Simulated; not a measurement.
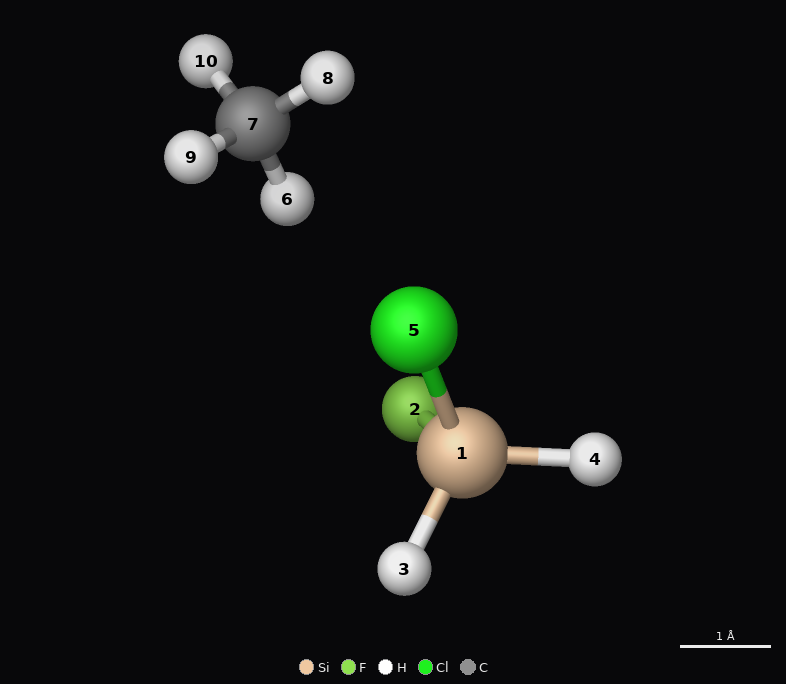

Numbered structure. The geometry was computed by an optimisation with PBE0-D4/def2-TZVP. No frequency run is at hand to confirm it as a minimum.

Give the bond lengths.

```tsv
bond	length (Å)
Si1–F2	1.590
Si1–H3	1.475
Si1–H4	1.475
Si1–Cl5	2.035
H6–C7	1.089
C7–H8	1.090
C7–H9	1.090
C7–H10	1.090
```

Time and hardware: the PBE0-D4/def2-TZVP run behind this (10 atoms in its input) took 35 s on 3 threads of Intel Xeon at 2.3 GHz. The host was shared, and the program was a development build.
